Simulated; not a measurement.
# Molecular dynamics of ZrNH$_{2}$Cl$_{3}$ (part 1 of 2)

The run: molecular dynamics of ZrNH$_{2}$Cl$_{3}$. Method and program: RKS CAM-B3LYP/def2-SVP.

It belongs to a series of runs on one base structure; here: dynamics from the start. Figures and captions count atoms from 1; the log counts them from 0 in places.

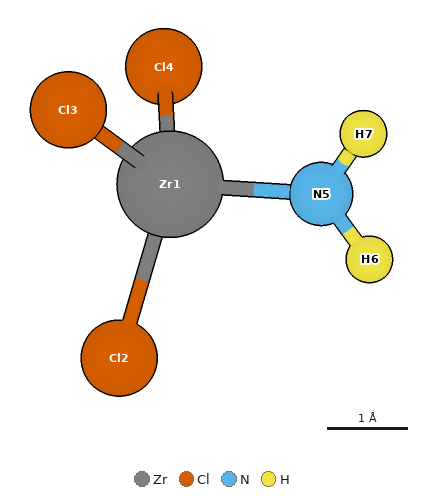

The starting structure (ball-and-stick view, seen at a tilt; atoms are numbered from 1 in the order of the input). Sticks mark near contacts.

### The input
```yaml
crystal:
  periodic: [false, false, false]
  atoms:
    - { symbol: Zr, position_ang: [-0.00248, -0.021976, 0.007517] }
    - { symbol: Cl, position_ang: [-0.092629, -0.115603, 2.347275] }
    - { symbol: Cl, position_ang: [2.176249, -0.042007, -0.871836] }
    - { symbol: Cl, position_ang: [-1.11535, 1.870668, -0.838042] }
    - { symbol: "N", position_ang: [-0.941941, -1.649574, -0.655098] }
    - { symbol: H, position_ang: [-1.486605, -2.295922, -0.084006] }
    - { symbol: H, position_ang: [-0.970044, -1.964987, -1.62521] }
basis:
  gaussian: { orbitals: def2-SVP }
hamiltonian:
  xc: cam_b3lyp
md:
  timestep: 0.5
  n_steps: 150
  ensemble: nvt_langevin
  temperature: 400.0
  initial_velocities: maxwell_boltzmann
  seed: 730281
  friction: 0.005
```

Hardware: 4 threads of Arm Neoverse V2, 24 GiB of memory available, shared host.

Run as:
```bash
dft run input.yaml --threads 4 --pin off --max-ram 5120MiB --backend cpu --events-out ev --progress --plain --runs-dir out
```

### Output
```
Engine: dft, aarch64-unknown-linux-gnu
Functional definition: CAM-B3LYP
  parameter alpha = 0.19
  parameter beta = 0.46
  parameter omega = 0.33/bohr
  parameter ac = 0.81
  exchange = (1 - alpha - beta)*b88_x + beta*b88_x_sr(omega) + alpha*exact_x + beta*exact_x_lr(omega)
  correlation = (1 - ac)*vwn5_c + ac*lyp_c
1132 factors; integrals over basis functions are off by at most 3.2e-4 eV
350 factors; integrals over basis functions are off by at most 7.2e-7 eV
mean field evaluation 1: about -40358.1275 eV, gradient 5.7e1 eV
mean field evaluation 2: about -40341.1917 eV, gradient 1.0e2 eV
mean field evaluation 4: about -40365.0980 eV, gradient 3.1e0 eV
mean field evaluation 8: about -40365.1517 eV, gradient 1.7e-1 eV
mean field evaluation 16: about -40365.1519 eV, gradient 3.0e-5 eV
mean field -40365.15185712 eV, -1483.3919702667 hartree, gradient 3.0e-5 eV, S^2 0.000000; 0 other end points of the search recorded, 0 dependent functions left out
the calculation of the forces begins
reference -40365.15202422 eV, -1483.3919764072 hartree; 36, 36 occupied and 73, 73 virtual orbitals, 1132 factors
md step     0: t =     0.00 fs  T =   342.9 K  F+E_penalty+E_count = -40365.15185712 eV  E_kin = 0.310224 eV  (30 SCF iters)
these checks for a lower state are left out or cut short: starts, cluster_reference, orbital_swaps, neighbouring_geometries, increment
1132 factors; integrals over basis functions are off by at most 3.1e-4 eV
350 factors; integrals over basis functions are off by at most 7.2e-7 eV
mean field -40365.15021309 eV, -1483.3919098497 hartree, gradient 8.4e-6 eV, S^2 0.000000; 0 other end points of the search recorded, 0 dependent functions left out
the calculation of the forces begins
reference -40365.15038017 eV, -1483.3919159897 hartree; 36, 36 occupied and 73, 73 virtual orbitals, 1132 factors
md step     1: t =     0.50 fs  T =   341.0 K  F+E_penalty+E_count = -40365.15021309 eV  E_kin = 0.308542 eV  (36 SCF iters)
[... from here on the SCF iterations and repeated set-up lines of each step are left out, up to the last step ...]
md step     2: t =     1.00 fs  T =   340.6 K  F+E_penalty+E_count = -40365.14596414 eV  E_kin = 0.308158 eV  (35 SCF iters)
md step     3: t =     1.50 fs  T =   319.3 K  F+E_penalty+E_count = -40365.14027321 eV  E_kin = 0.288949 eV  (29 SCF iters)
md step     4: t =     2.00 fs  T =   307.5 K  F+E_penalty+E_count = -40365.13465964 eV  E_kin = 0.278250 eV  (28 SCF iters)
md step     5: t =     2.50 fs  T =   296.3 K  F+E_penalty+E_count = -40365.12943237 eV  E_kin = 0.268125 eV  (28 SCF iters)
md step     6: t =     3.00 fs  T =   292.3 K  F+E_penalty+E_count = -40365.12482769 eV  E_kin = 0.264491 eV  (28 SCF iters)
md step     7: t =     3.50 fs  T =   294.7 K  F+E_penalty+E_count = -40365.12050506 eV  E_kin = 0.266649 eV  (28 SCF iters)
md step     8: t =     4.00 fs  T =   285.1 K  F+E_penalty+E_count = -40365.11538962 eV  E_kin = 0.257936 eV  (29 SCF iters)
md step     9: t =     4.50 fs  T =   283.8 K  F+E_penalty+E_count = -40365.10897374 eV  E_kin = 0.256774 eV  (29 SCF iters)
md step    10: t =     5.00 fs  T =   286.2 K  F+E_penalty+E_count = -40365.10178787 eV  E_kin = 0.258971 eV  (29 SCF iters)
md step    11: t =     5.50 fs  T =   288.7 K  F+E_penalty+E_count = -40365.09437037 eV  E_kin = 0.261262 eV  (29 SCF iters)
md step    12: t =     6.00 fs  T =   287.2 K  F+E_penalty+E_count = -40365.08735398 eV  E_kin = 0.259865 eV  (29 SCF iters)
md step    13: t =     6.50 fs  T =   292.3 K  F+E_penalty+E_count = -40365.08207354 eV  E_kin = 0.264492 eV  (29 SCF iters)
md step    14: t =     7.00 fs  T =   304.0 K  F+E_penalty+E_count = -40365.07957518 eV  E_kin = 0.275102 eV  (29 SCF iters)
md step    15: t =     7.50 fs  T =   289.1 K  F+E_penalty+E_count = -40365.07920517 eV  E_kin = 0.261542 eV  (29 SCF iters)
md step    16: t =     8.00 fs  T =   292.1 K  F+E_penalty+E_count = -40365.08007775 eV  E_kin = 0.264305 eV  (28 SCF iters)
md step    17: t =     8.50 fs  T =   315.7 K  F+E_penalty+E_count = -40365.08080243 eV  E_kin = 0.285621 eV  (29 SCF iters)
md step    18: t =     9.00 fs  T =   334.7 K  F+E_penalty+E_count = -40365.08038686 eV  E_kin = 0.302876 eV  (29 SCF iters)
md step    19: t =     9.50 fs  T =   339.1 K  F+E_penalty+E_count = -40365.07834999 eV  E_kin = 0.306792 eV  (29 SCF iters)
md step    20: t =    10.00 fs  T =   356.1 K  F+E_penalty+E_count = -40365.07460478 eV  E_kin = 0.322230 eV  (31 SCF iters)
md step    21: t =    10.50 fs  T =   350.9 K  F+E_penalty+E_count = -40365.06966010 eV  E_kin = 0.317470 eV  (28 SCF iters)
md step    22: t =    11.00 fs  T =   355.3 K  F+E_penalty+E_count = -40365.06461143 eV  E_kin = 0.321527 eV  (28 SCF iters)
md step    23: t =    11.50 fs  T =   362.3 K  F+E_penalty+E_count = -40365.06056375 eV  E_kin = 0.327783 eV  (28 SCF iters)
md step    24: t =    12.00 fs  T =   366.2 K  F+E_penalty+E_count = -40365.05743224 eV  E_kin = 0.331353 eV  (28 SCF iters)
md step    25: t =    12.50 fs  T =   359.6 K  F+E_penalty+E_count = -40365.05459507 eV  E_kin = 0.325335 eV  (28 SCF iters)
md step    26: t =    13.00 fs  T =   367.5 K  F+E_penalty+E_count = -40365.05101691 eV  E_kin = 0.332552 eV  (28 SCF iters)
md step    27: t =    13.50 fs  T =   367.8 K  F+E_penalty+E_count = -40365.04512166 eV  E_kin = 0.332831 eV  (28 SCF iters)
md step    28: t =    14.00 fs  T =   356.8 K  F+E_penalty+E_count = -40365.03630059 eV  E_kin = 0.322797 eV  (28 SCF iters)
md step    29: t =    14.50 fs  T =   338.3 K  F+E_penalty+E_count = -40365.02504413 eV  E_kin = 0.306132 eV  (28 SCF iters)
md step    30: t =    15.00 fs  T =   306.0 K  F+E_penalty+E_count = -40365.01263202 eV  E_kin = 0.276868 eV  (28 SCF iters)
md step    31: t =    15.50 fs  T =   310.3 K  F+E_penalty+E_count = -40365.00154081 eV  E_kin = 0.280799 eV  (28 SCF iters)
md step    32: t =    16.00 fs  T =   303.1 K  F+E_penalty+E_count = -40364.99290213 eV  E_kin = 0.274264 eV  (27 SCF iters)
md step    33: t =    16.50 fs  T =   317.4 K  F+E_penalty+E_count = -40364.98810665 eV  E_kin = 0.287190 eV  (28 SCF iters)
md step    34: t =    17.00 fs  T =   297.6 K  F+E_penalty+E_count = -40364.98805981 eV  E_kin = 0.269276 eV  (28 SCF iters)
md step    35: t =    17.50 fs  T =   311.2 K  F+E_penalty+E_count = -40364.99108236 eV  E_kin = 0.281555 eV  (28 SCF iters)
md step    36: t =    18.00 fs  T =   319.8 K  F+E_penalty+E_count = -40364.99454684 eV  E_kin = 0.289386 eV  (29 SCF iters)
md step    37: t =    18.50 fs  T =   326.4 K  F+E_penalty+E_count = -40364.99575740 eV  E_kin = 0.295355 eV  (29 SCF iters)
md step    38: t =    19.00 fs  T =   297.0 K  F+E_penalty+E_count = -40364.99381669 eV  E_kin = 0.268688 eV  (29 SCF iters)
md step    39: t =    19.50 fs  T =   312.9 K  F+E_penalty+E_count = -40364.98915059 eV  E_kin = 0.283117 eV  (29 SCF iters)
md step    40: t =    20.00 fs  T =   297.3 K  F+E_penalty+E_count = -40364.98326342 eV  E_kin = 0.269045 eV  (29 SCF iters)
md step    41: t =    20.50 fs  T =   301.6 K  F+E_penalty+E_count = -40364.97886685 eV  E_kin = 0.272890 eV  (28 SCF iters)
md step    42: t =    21.00 fs  T =   299.4 K  F+E_penalty+E_count = -40364.97760469 eV  E_kin = 0.270859 eV  (31 SCF iters)
md step    43: t =    21.50 fs  T =   297.6 K  F+E_penalty+E_count = -40364.98002189 eV  E_kin = 0.269231 eV  (28 SCF iters)
md step    44: t =    22.00 fs  T =   325.4 K  F+E_penalty+E_count = -40364.98541774 eV  E_kin = 0.294441 eV  (28 SCF iters)
md step    45: t =    22.50 fs  T =   339.8 K  F+E_penalty+E_count = -40364.99147826 eV  E_kin = 0.307498 eV  (28 SCF iters)
md step    46: t =    23.00 fs  T =   362.5 K  F+E_penalty+E_count = -40364.99492061 eV  E_kin = 0.328033 eV  (36 SCF iters)
md step    47: t =    23.50 fs  T =   355.1 K  F+E_penalty+E_count = -40364.99430751 eV  E_kin = 0.321332 eV  (35 SCF iters)
md step    48: t =    24.00 fs  T =   359.9 K  F+E_penalty+E_count = -40364.98957424 eV  E_kin = 0.325612 eV  (36 SCF iters)
md step    49: t =    24.50 fs  T =   355.3 K  F+E_penalty+E_count = -40364.98238067 eV  E_kin = 0.321496 eV  (28 SCF iters)
md step    50: t =    25.00 fs  T =   353.0 K  F+E_penalty+E_count = -40364.97479442 eV  E_kin = 0.319416 eV  (27 SCF iters)
md step    51: t =    25.50 fs  T =   355.5 K  F+E_penalty+E_count = -40364.96806885 eV  E_kin = 0.321702 eV  (27 SCF iters)
md step    52: t =    26.00 fs  T =   355.3 K  F+E_penalty+E_count = -40364.96370014 eV  E_kin = 0.321524 eV  (28 SCF iters)
md step    53: t =    26.50 fs  T =   363.7 K  F+E_penalty+E_count = -40364.96223905 eV  E_kin = 0.329043 eV  (28 SCF iters)
md step    54: t =    27.00 fs  T =   383.5 K  F+E_penalty+E_count = -40364.96338978 eV  E_kin = 0.346992 eV  (27 SCF iters)
md step    55: t =    27.50 fs  T =   389.6 K  F+E_penalty+E_count = -40364.96628603 eV  E_kin = 0.352523 eV  (28 SCF iters)
md step    56: t =    28.00 fs  T =   371.4 K  F+E_penalty+E_count = -40364.96878594 eV  E_kin = 0.336076 eV  (29 SCF iters)
md step    57: t =    28.50 fs  T =   366.3 K  F+E_penalty+E_count = -40364.96969551 eV  E_kin = 0.331393 eV  (29 SCF iters)
md step    58: t =    29.00 fs  T =   365.4 K  F+E_penalty+E_count = -40364.96826413 eV  E_kin = 0.330623 eV  (29 SCF iters)
md step    59: t =    29.50 fs  T =   346.2 K  F+E_penalty+E_count = -40364.96435230 eV  E_kin = 0.313252 eV  (29 SCF iters)
md step    60: t =    30.00 fs  T =   337.6 K  F+E_penalty+E_count = -40364.95968156 eV  E_kin = 0.305511 eV  (29 SCF iters)
md step    61: t =    30.50 fs  T =   317.8 K  F+E_penalty+E_count = -40364.95625697 eV  E_kin = 0.287594 eV  (28 SCF iters)
md step    62: t =    31.00 fs  T =   311.8 K  F+E_penalty+E_count = -40364.95657765 eV  E_kin = 0.282155 eV  (28 SCF iters)
md step    63: t =    31.50 fs  T =   301.6 K  F+E_penalty+E_count = -40364.96033239 eV  E_kin = 0.272879 eV  (28 SCF iters)
md step    64: t =    32.00 fs  T =   313.4 K  F+E_penalty+E_count = -40364.96689560 eV  E_kin = 0.283604 eV  (31 SCF iters)
md step    65: t =    32.50 fs  T =   327.1 K  F+E_penalty+E_count = -40364.97471209 eV  E_kin = 0.295948 eV  (28 SCF iters)
md step    66: t =    33.00 fs  T =   335.3 K  F+E_penalty+E_count = -40364.98031070 eV  E_kin = 0.303355 eV  (28 SCF iters)
md step    67: t =    33.50 fs  T =   337.0 K  F+E_penalty+E_count = -40364.98222106 eV  E_kin = 0.304891 eV  (28 SCF iters)
md step    68: t =    34.00 fs  T =   348.1 K  F+E_penalty+E_count = -40364.98053976 eV  E_kin = 0.314951 eV  (28 SCF iters)
md step    69: t =    34.50 fs  T =   335.6 K  F+E_penalty+E_count = -40364.97686342 eV  E_kin = 0.303666 eV  (28 SCF iters)
md step    70: t =    35.00 fs  T =   337.0 K  F+E_penalty+E_count = -40364.97291381 eV  E_kin = 0.304886 eV  (28 SCF iters)
md step    71: t =    35.50 fs  T =   340.7 K  F+E_penalty+E_count = -40364.97039639 eV  E_kin = 0.308284 eV  (28 SCF iters)
md step    72: t =    36.00 fs  T =   336.9 K  F+E_penalty+E_count = -40364.96950757 eV  E_kin = 0.304809 eV  (29 SCF iters)
md step    73: t =    36.50 fs  T =   310.7 K  F+E_penalty+E_count = -40364.97021547 eV  E_kin = 0.281143 eV  (29 SCF iters)
md step    74: t =    37.00 fs  T =   304.6 K  F+E_penalty+E_count = -40364.97161784 eV  E_kin = 0.275588 eV  (29 SCF iters)
md step    75: t =    37.50 fs  T =   292.2 K  F+E_penalty+E_count = -40364.97197877 eV  E_kin = 0.264431 eV  (29 SCF iters)
md step    76: t =    38.00 fs  T =   293.0 K  F+E_penalty+E_count = -40364.96944646 eV  E_kin = 0.265128 eV  (29 SCF iters)
md step    77: t =    38.50 fs  T =   291.2 K  F+E_penalty+E_count = -40364.96390341 eV  E_kin = 0.263497 eV  (29 SCF iters)
md step    78: t =    39.00 fs  T =   267.4 K  F+E_penalty+E_count = -40364.95756999 eV  E_kin = 0.241971 eV  (29 SCF iters)
md step    79: t =    39.50 fs  T =   248.5 K  F+E_penalty+E_count = -40364.95261148 eV  E_kin = 0.224882 eV  (29 SCF iters)
md step    80: t =    40.00 fs  T =   239.1 K  F+E_penalty+E_count = -40364.95000236 eV  E_kin = 0.216349 eV  (28 SCF iters)
md step    81: t =    40.50 fs  T =   254.8 K  F+E_penalty+E_count = -40364.95065184 eV  E_kin = 0.230580 eV  (28 SCF iters)
md step    82: t =    41.00 fs  T =   274.3 K  F+E_penalty+E_count = -40364.95518980 eV  E_kin = 0.248181 eV  (28 SCF iters)
md step    83: t =    41.50 fs  T =   292.4 K  F+E_penalty+E_count = -40364.96340330 eV  E_kin = 0.264552 eV  (28 SCF iters)
md step    84: t =    42.00 fs  T =   284.7 K  F+E_penalty+E_count = -40364.97157398 eV  E_kin = 0.257571 eV  (28 SCF iters)
md step    85: t =    42.50 fs  T =   301.6 K  F+E_penalty+E_count = -40364.97622257 eV  E_kin = 0.272899 eV  (36 SCF iters)
md step    86: t =    43.00 fs  T =   288.5 K  F+E_penalty+E_count = -40364.97660488 eV  E_kin = 0.261047 eV  (31 SCF iters)
md step    87: t =    43.50 fs  T =   271.2 K  F+E_penalty+E_count = -40364.97379914 eV  E_kin = 0.245424 eV  (27 SCF iters)
md step    88: t =    44.00 fs  T =   278.2 K  F+E_penalty+E_count = -40364.97003734 eV  E_kin = 0.251711 eV  (28 SCF iters)
md step    89: t =    44.50 fs  T =   283.8 K  F+E_penalty+E_count = -40364.96718419 eV  E_kin = 0.256769 eV  (28 SCF iters)
md step    90: t =    45.00 fs  T =   287.9 K  F+E_penalty+E_count = -40364.96679050 eV  E_kin = 0.260533 eV  (28 SCF iters)
md step    91: t =    45.50 fs  T =   287.7 K  F+E_penalty+E_count = -40364.96963167 eV  E_kin = 0.260351 eV  (29 SCF iters)
md step    92: t =    46.00 fs  T =   291.1 K  F+E_penalty+E_count = -40364.97497259 eV  E_kin = 0.263373 eV  (29 SCF iters)
md step    93: t =    46.50 fs  T =   301.6 K  F+E_penalty+E_count = -40364.98045611 eV  E_kin = 0.272863 eV  (29 SCF iters)
md step    94: t =    47.00 fs  T =   302.0 K  F+E_penalty+E_count = -40364.98261715 eV  E_kin = 0.273219 eV  (35 SCF iters)
md step    95: t =    47.50 fs  T =   282.5 K  F+E_penalty+E_count = -40364.97922049 eV  E_kin = 0.255571 eV  (36 SCF iters)
md step    96: t =    48.00 fs  T =   284.6 K  F+E_penalty+E_count = -40364.97197733 eV  E_kin = 0.257527 eV  (36 SCF iters)
md step    97: t =    48.50 fs  T =   271.1 K  F+E_penalty+E_count = -40364.96317936 eV  E_kin = 0.245294 eV  (29 SCF iters)
md step    98: t =    49.00 fs  T =   267.9 K  F+E_penalty+E_count = -40364.95584023 eV  E_kin = 0.242411 eV  (28 SCF iters)
md step    99: t =    49.50 fs  T =   257.5 K  F+E_penalty+E_count = -40364.95180432 eV  E_kin = 0.232993 eV  (28 SCF iters)
md step   100: t =    50.00 fs  T =   239.8 K  F+E_penalty+E_count = -40364.94993674 eV  E_kin = 0.217009 eV  (28 SCF iters)
md step   101: t =    50.50 fs  T =   250.9 K  F+E_penalty+E_count = -40364.94834838 eV  E_kin = 0.227059 eV  (27 SCF iters)
md step   102: t =    51.00 fs  T =   247.3 K  F+E_penalty+E_count = -40364.94506520 eV  E_kin = 0.223755 eV  (27 SCF iters)
md step   103: t =    51.50 fs  T =   242.2 K  F+E_penalty+E_count = -40364.93985077 eV  E_kin = 0.219190 eV  (28 SCF iters)
md step   104: t =    52.00 fs  T =   234.3 K  F+E_penalty+E_count = -40364.93467125 eV  E_kin = 0.211972 eV  (28 SCF iters)
md step   105: t =    52.50 fs  T =   224.7 K  F+E_penalty+E_count = -40364.93084729 eV  E_kin = 0.203293 eV  (28 SCF iters)
md step   106: t =    53.00 fs  T =   222.7 K  F+E_penalty+E_count = -40364.92909777 eV  E_kin = 0.201473 eV  (29 SCF iters)
md step   107: t =    53.50 fs  T =   225.9 K  F+E_penalty+E_count = -40364.92928258 eV  E_kin = 0.204444 eV  (29 SCF iters)
md step   108: t =    54.00 fs  T =   222.7 K  F+E_penalty+E_count = -40364.93103071 eV  E_kin = 0.201471 eV  (31 SCF iters)
md step   109: t =    54.50 fs  T =   233.9 K  F+E_penalty+E_count = -40364.93357968 eV  E_kin = 0.211645 eV  (29 SCF iters)
md step   110: t =    55.00 fs  T =   233.5 K  F+E_penalty+E_count = -40364.93554018 eV  E_kin = 0.211274 eV  (29 SCF iters)
md step   111: t =    55.50 fs  T =   224.9 K  F+E_penalty+E_count = -40364.93527808 eV  E_kin = 0.203524 eV  (29 SCF iters)
md step   112: t =    56.00 fs  T =   214.4 K  F+E_penalty+E_count = -40364.93238704 eV  E_kin = 0.194012 eV  (36 SCF iters)
md step   113: t =    56.50 fs  T =   203.9 K  F+E_penalty+E_count = -40364.92725438 eV  E_kin = 0.184453 eV  (29 SCF iters)
md step   114: t =    57.00 fs  T =   195.0 K  F+E_penalty+E_count = -40364.92225812 eV  E_kin = 0.176429 eV  (29 SCF iters)
md step   115: t =    57.50 fs  T =   208.1 K  F+E_penalty+E_count = -40364.91972446 eV  E_kin = 0.188290 eV  (29 SCF iters)
md step   116: t =    58.00 fs  T =   201.9 K  F+E_penalty+E_count = -40364.91923019 eV  E_kin = 0.182708 eV  (29 SCF iters)
md step   117: t =    58.50 fs  T =   198.7 K  F+E_penalty+E_count = -40364.91986458 eV  E_kin = 0.179805 eV  (29 SCF iters)
md step   118: t =    59.00 fs  T =   206.2 K  F+E_penalty+E_count = -40364.92100206 eV  E_kin = 0.186604 eV  (36 SCF iters)
md step   119: t =    59.50 fs  T =   223.3 K  F+E_penalty+E_count = -40364.92071981 eV  E_kin = 0.202082 eV  (36 SCF iters)
md step   120: t =    60.00 fs  T =   227.7 K  F+E_penalty+E_count = -40364.91751176 eV  E_kin = 0.206062 eV  (36 SCF iters)
md step   121: t =    60.50 fs  T =   217.4 K  F+E_penalty+E_count = -40364.91221548 eV  E_kin = 0.196742 eV  (29 SCF iters)
md step   122: t =    61.00 fs  T =   202.3 K  F+E_penalty+E_count = -40364.90786066 eV  E_kin = 0.183004 eV  (29 SCF iters)
md step   123: t =    61.50 fs  T =   192.9 K  F+E_penalty+E_count = -40364.90704419 eV  E_kin = 0.174514 eV  (29 SCF iters)
md step   124: t =    62.00 fs  T =   209.6 K  F+E_penalty+E_count = -40364.91030449 eV  E_kin = 0.189688 eV  (29 SCF iters)
md step   125: t =    62.50 fs  T =   194.1 K  F+E_penalty+E_count = -40364.91648292 eV  E_kin = 0.175581 eV  (29 SCF iters)
md step   126: t =    63.00 fs  T =   199.8 K  F+E_penalty+E_count = -40364.92507793 eV  E_kin = 0.180814 eV  (29 SCF iters)
md step   127: t =    63.50 fs  T =   211.4 K  F+E_penalty+E_count = -40364.93542292 eV  E_kin = 0.191252 eV  (29 SCF iters)
md step   128: t =    64.00 fs  T =   227.7 K  F+E_penalty+E_count = -40364.94472168 eV  E_kin = 0.205998 eV  (36 SCF iters)
md step   129: t =    64.50 fs  T =   231.3 K  F+E_penalty+E_count = -40364.95032006 eV  E_kin = 0.209254 eV  (31 SCF iters)
md step   130: t =    65.00 fs  T =   230.2 K  F+E_penalty+E_count = -40364.95190066 eV  E_kin = 0.208335 eV  (36 SCF iters)
md step   131: t =    65.50 fs  T =   227.7 K  F+E_penalty+E_count = -40364.95075142 eV  E_kin = 0.206066 eV  (36 SCF iters)
md step   132: t =    66.00 fs  T =   222.4 K  F+E_penalty+E_count = -40364.94964164 eV  E_kin = 0.201190 eV  (36 SCF iters)
md step   133: t =    66.50 fs  T =   201.5 K  F+E_penalty+E_count = -40364.95078379 eV  E_kin = 0.182277 eV  (29 SCF iters)
md step   134: t =    67.00 fs  T =   204.7 K  F+E_penalty+E_count = -40364.95570238 eV  E_kin = 0.185231 eV  (29 SCF iters)
md step   135: t =    67.50 fs  T =   217.4 K  F+E_penalty+E_count = -40364.96333461 eV  E_kin = 0.196693 eV  (36 SCF iters)
md step   136: t =    68.00 fs  T =   242.4 K  F+E_penalty+E_count = -40364.97054320 eV  E_kin = 0.219360 eV  (36 SCF iters)
md step   137: t =    68.50 fs  T =   268.8 K  F+E_penalty+E_count = -40364.97451253 eV  E_kin = 0.243180 eV  (36 SCF iters)
md step   138: t =    69.00 fs  T =   272.4 K  F+E_penalty+E_count = -40364.97451783 eV  E_kin = 0.246500 eV  (36 SCF iters)
md step   139: t =    69.50 fs  T =   281.0 K  F+E_penalty+E_count = -40364.97229947 eV  E_kin = 0.254228 eV  (36 SCF iters)
md step   140: t =    70.00 fs  T =   274.1 K  F+E_penalty+E_count = -40364.96913216 eV  E_kin = 0.248036 eV  (36 SCF iters)
md step   141: t =    70.50 fs  T =   260.4 K  F+E_penalty+E_count = -40364.96623325 eV  E_kin = 0.235630 eV  (29 SCF iters)
md step   142: t =    71.00 fs  T =   249.9 K  F+E_penalty+E_count = -40364.96627297 eV  E_kin = 0.226072 eV  (29 SCF iters)
md step   143: t =    71.50 fs  T =   260.8 K  F+E_penalty+E_count = -40364.97062862 eV  E_kin = 0.236007 eV  (29 SCF iters)
md step   144: t =    72.00 fs  T =   284.6 K  F+E_penalty+E_count = -40364.97808097 eV  E_kin = 0.257467 eV  (29 SCF iters)
md step   145: t =    72.50 fs  T =   281.1 K  F+E_penalty+E_count = -40364.98608940 eV  E_kin = 0.254381 eV  (36 SCF iters)
md step   146: t =    73.00 fs  T =   273.7 K  F+E_penalty+E_count = -40364.99277769 eV  E_kin = 0.247642 eV  (36 SCF iters)
md step   147: t =    73.50 fs  T =   275.6 K  F+E_penalty+E_count = -40364.99714987 eV  E_kin = 0.249347 eV  (36 SCF iters)
md step   148: t =    74.00 fs  T =   278.1 K  F+E_penalty+E_count = -40364.99859335 eV  E_kin = 0.251645 eV  (31 SCF iters)
```

The CAM-B3LYP/def2-SVP dynamics run behind this (7 atoms in its input) took 5.7 min on 4 threads of Arm Neoverse V2. The machine was shared with other jobs. The program was a development build.
